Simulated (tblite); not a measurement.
# Polarizability calculation of CH8N2OTi

CH8N2OTi, computed with GFN1-xTB, R-SCC (tblite 0.8.0).

The geometry: force field.

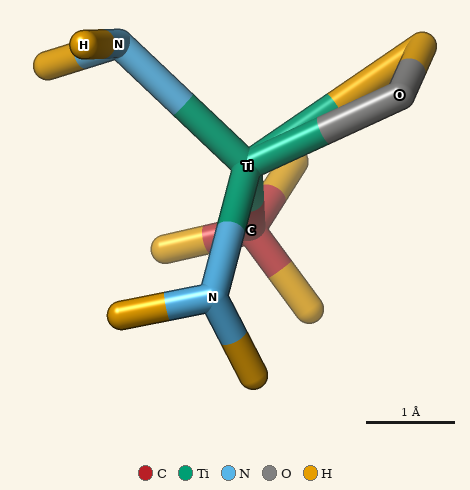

The structure (stick view, seen at an oblique angle). Sticks mark near contacts.

Input (script.py)
```python
# GFN1-xTB finite-field polarizability
import json
import numpy as np
from tblite.interface import Calculator
from tblite.library import ffi
from tblite.interface import symbols_to_numbers

symbols = list(map(str, np.loadtxt("geom.xyz", skiprows=2, usecols=0, dtype=str, ndmin=1)))
numbers = np.array(symbols_to_numbers(symbols))
positions = np.loadtxt("geom.xyz", skiprows=2, usecols=(1, 2, 3), ndmin=2) / 0.5291772

def dipole(field):
    calculator = Calculator("GFN1-xTB", numbers, positions, charge=0, uhf=0)
    calculator.set("verbosity", 0)
    calculator.set("accuracy", 0.1)
    calculator.add("electric-field", ffi.new("double[3]", list(field)))
    return calculator.singlepoint()

F = 0.01  # field step, atomic units
wfn = dipole([0.0, 0.0, 0.0])
alpha = np.array([(dipole(F * v).get('dipole') - dipole(-F * v).get('dipole')) / (2 * F) for v in np.eye(3)])
print(f"E = {wfn.get('energy'):.8f} Eh")
print("polarizability tensor (bohr^3)")
for row in alpha:
    print("".join(f"{v:12.4f}" for v in row))
w = np.linalg.eigvalsh((alpha + alpha.T) / 2)
print("principal values", np.round(w, 3), " isotropic %.3f" % w.mean())
out = {k: np.asarray(wfn.get(k)).tolist() for k in ("energy", "gradient", "charges", "dipole", "orbital-energies", "orbital-occupations")}
out.update(symbols=symbols, positions=(positions * 0.529177210903).tolist(), alpha=alpha.tolist())
json.dump(out, open("results.json", "w"))
```

File geom.xyz
```
13

C     -1.588100     0.572700     0.204000
Ti     0.408600     0.144200    -0.226300
N      1.398900    -0.084400     1.526200
N      0.578100    -1.585700    -1.307000
O      1.223900     1.598500    -1.281700
H     -1.707100     1.675400     0.564700
H     -2.208200     0.517500    -0.732300
H     -1.986500    -0.062800     0.955700
H      0.770900    -0.513300     2.254000
H      2.189100    -0.783000     1.382600
H     -0.340200    -1.602700    -1.910700
H      0.391000    -2.367900    -0.604200
H      0.890100     2.456700    -0.809900
```

Command:
```bash
python script.py
```

Log
```
E = -18.76567601 Eh
polarizability tensor (bohr^3)
     52.8309     -5.2164      5.4498
     -5.1059     59.4384      5.3273
      5.5490      5.2990     58.6646
principal values [45.722 60.833 64.379]  isotropic 56.978
```

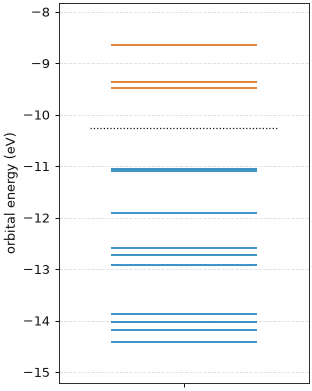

Orbital energies near the frontier; the dotted line parts filled from empty levels, and levels within 0.02 eV of each other stand side by side. Highest filled −11.05 eV, lowest empty −9.47 eV, 1.58 eV apart.

Key numbers

| quantity | value |
| --- | --- |
| outcome | converged |
| total energy | −18.765676 hartree |
| basis functions | 41 |
| largest force | 3.443 eV/Å |
| HOMO | −11.05 eV |
| LUMO | −9.47 eV |
| dipole moment | 5.85 D |
| hardware | 1 thread of AMD EPYC (Zen 5), 16 GiB of memory available, shared host |
| peak memory | 0.068 GiB |

Notes

Settings chosen away from the usual ones: displacement. These settings are looser than, or depart from, a standard set-up, so the numbers are not reference values for this system.

Timing: the tblite run behind this (13 atoms in its input) took 0.12 s of wall time on one thread of AMD EPYC 9R45 (Zen 5). The machine was shared with other jobs.
